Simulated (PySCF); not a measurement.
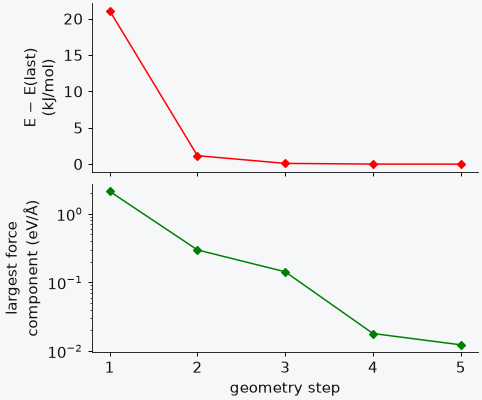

History of a geometry optimisation. The start has point group C2h, which is kept. A held symmetry can leave a saddle point.

Mo(OH)2 molecule, multiplicity 5; PySCF 2.14.0, UKS-based PBE0, Mo def2-SVP with ECP28, O def2-SVP, H def2-SVP; non-relativistic Hamiltonian with scalar-relativistic core potentials; density fitting.

How did it end, and what did it gain?

The optimisation met its thresholds at geometry 5, counting the start as the first. The energy fell by about 21 kJ/mol from the first step to the last. The largest force component goes from about 2.1 eV/Å at the start to 0.012 eV/Å at the end.

Timing: the PySCF run behind this (5 atoms in its input) took 5.2 s (wall time) on 4 threads (processor not recorded).
